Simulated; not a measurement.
# LuTa2 (element-swapped structure): how the settings move a single-point run

Question: which choices in the input matter for LuTa2 (element-swapped structure)?

Program: an electronic-structure code. Level of theory: reference: DFT PBEsol, plane waves, PAW, scalar-relativistic, no spin polarisation. These are calculated values, not measurements.

**1. Starting point**

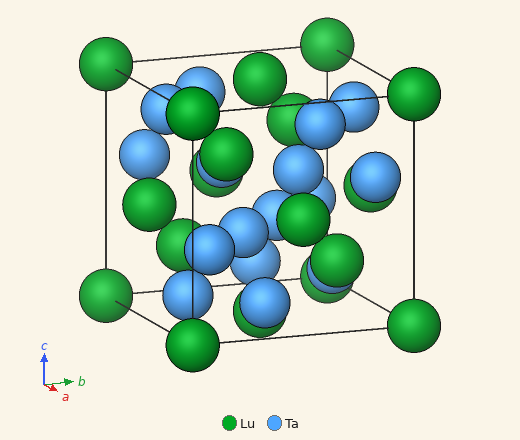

The starting structure, seen slightly off an axis (lutetium green, tantalum blue). Atoms on the faces are drawn again on the opposite ones. The cell drawn here is the conventional one.

Structure file:

```cif
data_structure
_symmetry_space_group_name_H-M 'Fd-3m:1'
_symmetry_Int_Tables_number 227
_cell_length_a 7.9721
_cell_length_b 7.9721
_cell_length_c 7.9721
_cell_angle_alpha 90.000
_cell_angle_beta 90.000
_cell_angle_gamma 90.000
_cell_volume 506.65
loop_
_atom_site_label
_atom_site_type_symbol
_atom_site_symmetry_multiplicity
_atom_site_Wyckoff_symbol
_atom_site_fract_x
_atom_site_fract_y
_atom_site_fract_z
_atom_site_occupancy
Lu1 Lu 8 b 0.00000 0.00000 0.50000 1
Ta1 Ta 16 c 0.12500 0.12500 0.12500 1
```

**2. The reference run**

Contents of input.yaml:

```yaml
crystal:
  lattice:
    - [0.0, 3.98603, 3.98603]
    - [3.98603, 0.0, 3.98603]
    - [3.98603, 3.98603, 0.0]
  atoms:
    - { symbol: Lu, position: [0.0, 0.0, 0.0] }
    - { symbol: Lu, position: [0.25, 0.25, 0.25] }
    - { symbol: Ta, position: [0.625, 0.625, 0.625] }
    - { symbol: Ta, position: [0.125, 0.625, 0.625] }
    - { symbol: Ta, position: [0.625, 0.625, 0.125] }
    - { symbol: Ta, position: [0.625, 0.125, 0.625] }
  symmetry: { tolerance: 0.0003 }
kpoints:
  mp_grid: { grid: [4, 4, 4], shift: [0, 0, 0] }
magnetization:
  spin_polarized: false
scf:
  occupations: { method: fermi_dirac }
hamiltonian:
  pseudopotentials: { kind: paw }
  xc: pbesol
basis:
  ecutwfc: 420
output:
  forces: true
  stress: true
  eigenvalues: true
```

Started as:

```console
dft run input.yaml --threads 1 --pin off --max-ram 2560MiB --backend cpu --events-out ev --progress --plain --runs-dir out
```

Log, shortened:

```text
Warning: RAYON_NUM_THREADS=1 ignored (pool sized by the plan → 1); use --threads N
[...]
Pseudopotentials: kind: paw
Pseudopotential: Lu, paw, valence charge 25, recommended cutoff 420 eV (normal), Lu.paw
Pseudopotential: Ta, paw, valence charge 13, recommended cutoff 420 eV (normal), Ta.paw
Functional definition: PBEsol
[...]
Crystal: 6 atoms, lattice volume = 126.664 Å³
Basis set: ecut = 420 eV, 2445 PW (Γ), exchange–correlation on 80×80×80 points (8 copies of the dense FFT grid, shifted against one another)
Bands: 62, of which v1, the nominal top of the filled ones, is band 51 counted from 1 (50 counted from 0)
Symmetry: 48 space group operations
Space group: Fd-3m (ITA 227), of the structure as read, at distance tolerance 1.5e-3 Å
k-points: 8 of 64
[...]
SCF iter   1: F=—  HF=-68447.680534 eV  |F-HF|=—  |Δ(HF+E_count)|=         —  Δρ=4.03e-3  dr2=3.59e-2  ethr=1.77e-3  ⟨swp⟩=6.4  Hψ=2260  notcnv=0
[...]
SCF iter   8: F=-68447.678047 eV  HF=-68447.678047 eV  |F-HF|=2.53e-9  |Δ(HF+E_count)|=   4.99e-8  Δρ=1.70e-6  dr2=3.44e-9  ethr=9.80e-11  ⟨swp⟩=5.6  Hψ=2188  notcnv=0
[...]
SCF converged after 8 iterations
Free energy (F): -68447.678047 eV
[...]
E sigma→0 (E₀):  -68447.460275 eV
Entropy (-TS):   -0.435545 eV (-72.591 meV/atom)
Fermi energy:    16.603008 eV
[...]
--- Forces (eV/Å), atoms counted from 1 ---
  atom   1  Lu    -0.00000000     0.00000000     0.00000000
  atom   2  Lu     0.00000000    -0.00000000     0.00000000
  atom   3  Ta     0.00000000    -0.00000000    -0.00000000
  atom   4  Ta     0.00000000    -0.00000000     0.00000000
  atom   5  Ta     0.00000000    -0.00000000    -0.00000000
  atom   6  Ta     0.00000000     0.00000000     0.00000000
[...]
--- Stress (GPa, compression-positive) ---
       -0.921214       0.000000       0.000000
        0.000000      -0.921214       0.000000
        0.000000       0.000000      -0.921214
  P = ⅓ Tr σ = -0.9212 GPa (-9.212 kbar)
--- Band table (eV; the first three rows and the last of 8) ---
[...]
```

It took 5.3 s on 1 thread of an x86-64 CPU, shared host; peak memory 0.56 GiB.

**3. Changing settings: mixing.algorithm anderson, mixing.beta 0.1, mixing.ndim 8, xc_grid 4**

Edit input.yaml of step 2 so:

```diff
@@ -19,2 +19,3 @@
   occupations: { method: fermi_dirac }
+  mixing: { algorithm: anderson, beta: 0.1, ndim: 8 }
 hamiltonian:
@@ -24,2 +25,3 @@
   ecutwfc: 420
+  xc_grid: 4
 output:
```

Started as:

```console
dft run input.yaml --threads 1 --pin off --max-ram 2560MiB --backend cpu --events-out ev --progress --plain --runs-dir out
```

Log, shortened:

```text
Warning: RAYON_NUM_THREADS=1 ignored (pool sized by the plan → 1); use --threads N
[...]
Pseudopotentials: kind: paw
Pseudopotential: Lu, paw, valence charge 25, recommended cutoff 420 eV (normal), Lu.paw
Pseudopotential: Ta, paw, valence charge 13, recommended cutoff 420 eV (normal), Ta.paw
Functional definition: PBEsol
[...]
Crystal: 6 atoms, lattice volume = 126.664 Å³
Basis set: ecut = 420 eV, 2445 PW (Γ), exchange–correlation on 160×160×160 points (64 copies of the dense FFT grid, shifted against one another)
Bands: 62, of which v1, the nominal top of the filled ones, is band 51 counted from 1 (50 counted from 0)
Symmetry: 48 space group operations
Space group: Fd-3m (ITA 227), of the structure as read, at distance tolerance 1.5e-3 Å
k-points: 8 of 64
[...]
SCF iter   1: F=—  HF=-68447.680536 eV  |F-HF|=—  |Δ(HF+E_count)|=         —  Δρ=4.03e-3  dr2=3.59e-2  ethr=1.77e-3  ⟨swp⟩=6.4  Hψ=2260  notcnv=0
[...]
SCF converged after 17 iterations
Stability not checked: this state was not tested for a lower state beside it, because the mixer in use, unlike msr1, does not test its closes by its own steps (another_mixer; see scf.mixing.algorithm and scf.lower_state_search)
Free energy (F): -68447.678049 eV
[...]
E sigma→0 (E₀):  -68447.460275 eV
Entropy (-TS):   -0.435547 eV (-72.591 meV/atom)
Fermi energy:    16.603009 eV
[...]
--- Forces (eV/Å), atoms counted from 1 ---
  atom   1  Lu     0.00000000    -0.00000000    -0.00000000
  atom   2  Lu     0.00000000    -0.00000000    -0.00000000
  atom   3  Ta    -0.00000000     0.00000000     0.00000000
  atom   4  Ta    -0.00000000     0.00000000     0.00000000
  atom   5  Ta    -0.00000000    -0.00000000    -0.00000000
  atom   6  Ta    -0.00000000     0.00000000     0.00000000
[...]
--- Stress (GPa, compression-positive) ---
       -0.921218      -0.000000       0.000000
       -0.000000      -0.921218       0.000000
       -0.000000      -0.000000      -0.921218
  P = ⅓ Tr σ = -0.9212 GPa (-9.212 kbar)
--- Band table (eV; the first three rows and the last of 8) ---
[...]
```

Run time: 8.8 s. Hardware: 1 thread of an x86-64 CPU, shared host; peak memory 0.71 GiB.

Changing the mixing and numerical grids leaves the energy as it was (0.0 meV/atom). Cost: 17 SCF cycles against 8, 8.8 s against 5.3 s.

**4. Changing settings: mixing.algorithm msr1, mixing.beta 0.2, mixing.ndim 8**

Edit input.yaml of step 2 so:

```diff
@@ -19,2 +19,3 @@
   occupations: { method: fermi_dirac }
+  mixing: { algorithm: msr1, beta: 0.2, ndim: 8 }
 hamiltonian:
```

Started as:

```console
dft run input.yaml --threads 1 --pin off --max-ram 2560MiB --backend cpu --events-out ev --progress --plain --runs-dir out
```

Log, shortened:

```text
Warning: RAYON_NUM_THREADS=1 ignored (pool sized by the plan → 1); use --threads N
[...]
Pseudopotentials: kind: paw
Pseudopotential: Lu, paw, valence charge 25, recommended cutoff 420 eV (normal), Lu.paw
Pseudopotential: Ta, paw, valence charge 13, recommended cutoff 420 eV (normal), Ta.paw
Functional definition: PBEsol
[...]
Crystal: 6 atoms, lattice volume = 126.664 Å³
Basis set: ecut = 420 eV, 2445 PW (Γ), exchange–correlation on 80×80×80 points (8 copies of the dense FFT grid, shifted against one another)
Bands: 62, of which v1, the nominal top of the filled ones, is band 51 counted from 1 (50 counted from 0)
Symmetry: 48 space group operations
Space group: Fd-3m (ITA 227), of the structure as read, at distance tolerance 1.5e-3 Å
k-points: 8 of 64
[...]
SCF iter   1: F=—  HF=-68447.680534 eV  |F-HF|=—  |Δ(HF+E_count)|=         —  Δρ=4.03e-3  dr2=3.59e-2  ethr=1.77e-3  ⟨swp⟩=6.4  Hψ=2260  notcnv=0
[...]
SCF iter   8: F=-68447.678047 eV  HF=-68447.678047 eV  |F-HF|=1.27e-8  |Δ(HF+E_count)|=   4.23e-9  Δρ=2.47e-6  dr2=6.30e-9  ethr=9.80e-11  ⟨swp⟩=9.6  Hψ=2950  notcnv=0
[...]
SCF converged after 8 iterations
Free energy (F): -68447.678047 eV
[...]
E sigma→0 (E₀):  -68447.460273 eV
Entropy (-TS):   -0.435548 eV (-72.591 meV/atom)
Fermi energy:    16.603017 eV
[...]
--- Forces (eV/Å), atoms counted from 1 ---
  atom   1  Lu    -0.00000000     0.00000000     0.00000000
  atom   2  Lu    -0.00000000    -0.00000000     0.00000000
  atom   3  Ta     0.00000000     0.00000000     0.00000000
  atom   4  Ta     0.00000000    -0.00000000    -0.00000000
  atom   5  Ta     0.00000000    -0.00000000     0.00000000
  atom   6  Ta     0.00000000    -0.00000000     0.00000000
[...]
--- Stress (GPa, compression-positive) ---
       -0.921234       0.000000       0.000000
        0.000000      -0.921234      -0.000000
        0.000000       0.000000      -0.921234
  P = ⅓ Tr σ = -0.9212 GPa (-9.212 kbar)
--- Band table (eV; the first three rows and the last of 8) ---
[...]
```

It took 4.9 s on 1 thread of an x86-64 CPU, shared host; peak memory 0.55 GiB.

Energy and cycle count are those of the reference, so the change (mixing) left the result and the number of cycles as they were.

**5. Changing settings: ecutwfc 51.4 Ry**

Edit input.yaml of step 2 so:

```diff
@@ -23,3 +23,3 @@
 basis:
-  ecutwfc: 420
+  ecutwfc: "51.4 Ry"
 output:
```

Started as:

```console
dft run input.yaml --threads 1 --pin off --max-ram 2560MiB --backend cpu --events-out ev --progress --plain --runs-dir out
```

Log, shortened:

```text
Warning: RAYON_NUM_THREADS=1 ignored (pool sized by the plan → 1); use --threads N
[...]
Pseudopotentials: kind: paw
Pseudopotential: Lu, paw, valence charge 25, recommended cutoff 420 eV (normal), Lu.paw
Pseudopotential: Ta, paw, valence charge 13, recommended cutoff 420 eV (normal), Ta.paw
Functional definition: PBEsol
[...]
Crystal: 6 atoms, lattice volume = 126.664 Å³
Basis set: ecut = 699.3326265218916 eV, 5209 PW (Γ), exchange–correlation on 100×100×100 points (8 copies of the dense FFT grid, shifted against one another)
Bands: 62, of which v1, the nominal top of the filled ones, is band 51 counted from 1 (50 counted from 0)
Symmetry: 48 space group operations
Space group: Fd-3m (ITA 227), of the structure as read, at distance tolerance 1.5e-3 Å
k-points: 8 of 64
[...]
SCF iter   1: F=—  HF=-68447.688517 eV  |F-HF|=—  |Δ(HF+E_count)|=         —  Δρ=4.07e-3  dr2=3.60e-2  ethr=1.77e-3  ⟨swp⟩=7.6  Hψ=2589  notcnv=0
[...]
SCF iter   8: F=-68447.684097 eV  HF=-68447.684097 eV  |F-HF|=2.88e-8  |Δ(HF+E_count)|=   2.69e-8  Δρ=3.43e-6  dr2=1.98e-8  ethr=9.80e-11  ⟨swp⟩=5.9  Hψ=2219  notcnv=0
[...]
SCF converged after 8 iterations
Free energy (F): -68447.684097 eV
[...]
E sigma→0 (E₀):  -68447.466325 eV
Entropy (-TS):   -0.435543 eV (-72.591 meV/atom)
Fermi energy:    16.602778 eV
[...]
--- Forces (eV/Å), atoms counted from 1 ---
  atom   1  Lu    -0.00000000    -0.00000000    -0.00000000
  atom   2  Lu    -0.00000000    -0.00000000    -0.00000000
  atom   3  Ta     0.00000000    -0.00000000    -0.00000000
  atom   4  Ta     0.00000000    -0.00000000     0.00000000
  atom   5  Ta     0.00000000    -0.00000000    -0.00000000
  atom   6  Ta     0.00000000     0.00000000    -0.00000000
[...]
--- Stress (GPa, compression-positive) ---
       -0.925865      -0.000000      -0.000000
       -0.000000      -0.925865      -0.000000
        0.000000       0.000000      -0.925865
  P = ⅓ Tr σ = -0.9259 GPa (-9.259 kbar)
--- Band table (eV; the first three rows and the last of 8) ---
[...]
```

It took 11 s on 1 thread of an x86-64 CPU, shared host; peak memory 0.66 GiB.

Changing the cutoff moves the energy by -1.0 meV/atom. More plane waves (699.333 against 420 eV) lower the energy, so the reference carries about that much basis error. Cost: 11 s against 5.3 s.

**6. A further run, with the input changed**

Edit input.yaml of step 2 so:

```diff
@@ -2,5 +2,5 @@
   lattice:
-    - [0.0, 3.98603, 3.98603]
-    - [3.98603, 0.0, 3.98603]
-    - [3.98603, 3.98603, 0.0]
+    - [0.0, 7.53250493, 7.53250493]
+    - [7.53250493, 0.0, 7.53250493]
+    - [7.53250493, 7.53250493, 0.0]
   atoms:
@@ -19,2 +19,3 @@
   occupations: { method: fermi_dirac }
+  max_iter: 50
 hamiltonian:
```

Started as:

```console
dft run input.yaml --threads 1 --pin off --max-ram 2560MiB --backend cpu --events-out ev --progress --plain --runs-dir out
```

Log, shortened:

```text
Warning: RAYON_NUM_THREADS=1 ignored (pool sized by the plan → 1); use --threads N
band count auto-derived: 75 (N_el = 102.0; filled up to band 51; 62 by the electrons, moments and atoms)
[...]
Pseudopotentials: kind: paw
Pseudopotential: Lu, paw, valence charge 25, recommended cutoff 420 eV (normal), Lu.paw
Pseudopotential: Ta, paw, valence charge 13, recommended cutoff 420 eV (normal), Ta.paw
Functional definition: PBEsol
[...]
Crystal: 6 atoms, lattice volume = 854.768 Å³
Basis set: ecut = 420 eV, 16625 PW (Γ), exchange–correlation on 144×144×144 points (8 copies of the dense FFT grid, shifted against one another)
Bands: 75, of which v1, the nominal top of the filled ones, is band 51 counted from 1 (50 counted from 0)
Symmetry: 48 space group operations
Space group: Fd-3m (ITA 227), of the structure as read, at distance tolerance 2.8e-3 Å
k-points: 8 of 64
[...]
SCF iter  26: F=-68402.860490 eV  HF=-68402.860490 eV  |F-HF|=6.80e-8  |Δ(HF+E_count)|=   1.77e-8  Δρ=1.03e-6  dr2=7.67e-8  ethr=9.80e-11  ⟨swp⟩=3.5  Hψ=2002  notcnv=0
[...]
SCF converged after 26 iterations
Free energy (F): -68402.860490 eV
[...]
E sigma→0 (E₀):  -68401.693193 eV
Entropy (-TS):   -2.334594 eV (-389.099 meV/atom)
Fermi energy:    0.144216 eV
[...]
--- Forces (eV/Å), atoms counted from 1 ---
  atom   1  Lu    -0.00000000    -0.00000000    -0.00000000
  atom   2  Lu     0.00000000    -0.00000000     0.00000000
  atom   3  Ta     0.00000000    -0.00000000    -0.00000000
  atom   4  Ta     0.00000000    -0.00000000     0.00000000
  atom   5  Ta     0.00000000    -0.00000000     0.00000000
  atom   6  Ta     0.00000000    -0.00000000    -0.00000000
[...]
--- Stress (GPa, compression-positive) ---
       -1.269591       0.000000       0.000000
       -0.000000      -1.269591      -0.000000
        0.000000      -0.000000      -1.269591
  P = ⅓ Tr σ = -1.2696 GPa (-12.696 kbar)
--- Band table (eV; the first three rows and the last of 8) ---
[...]
```

Wall time 70 s (1 thread of an x86-64 CPU, shared host); peak memory 1.2 GiB.

**7. A look at that input**

The run converged and reported no error. That alone doesn't make the input a sound one.

The structure is inflated by the factor 1.89 between bohr and ångström. The shortest distance in the input is 5.33 Å, between atoms 3 (Ta) and 4 (Ta).

Fix: divide the lengths by 1.8897.

Changing the structure moves the energy by +7.47 eV/atom, and the pressure goes from -0.9 to -1.3 GPa. Cost: 26 SCF cycles against 8, 70 s against 5.3 s.

**8. Side by side**

```csv
run,ending,energy change,pressure (GPa),gap (eV),force (eV/Å),cycles,time
reference,converged,0,-0.9,0.00,0.00,8,5.3 s
"1: mixing.algorithm anderson, mixing.beta 0.1, mixing.ndim 8, xc_grid 4",converged,0.0 meV/atom,-0.9,0.00,0.00,17,8.8 s
"2: mixing.algorithm msr1, mixing.beta 0.2, mixing.ndim 8",converged,0.0 meV/atom,-0.9,0.00,0.00,8,4.9 s
3: ecutwfc 51.4 Ry,converged,-1.0 meV/atom,-0.9,0.00,0.00,8,11 s
4: structure,converged,+7.47 eV/atom,-1.3,0.00,0.00,26,70 s
```

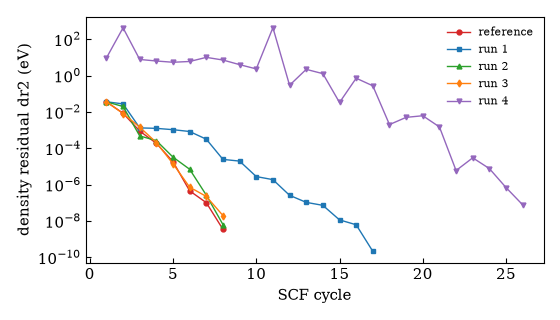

Residual by cycle in the longest SCF loop of each run; runs are numbered as in the table.

What this shows: Of the converged runs whose energies compare with the reference's, «ecutwfc 51.4 Ry» moves the energy most (-1.0 meV/atom). Of the variants the dearest is «structure» (70 s), the cheapest «mixing.algorithm msr1, mixing.beta 0.2, mixing.ndim 8» (4.9 s), on a shared host.

The reference is no final answer either: its mesh is coarse for a cell with so small a gap or none; the structure is made up and not relaxed.
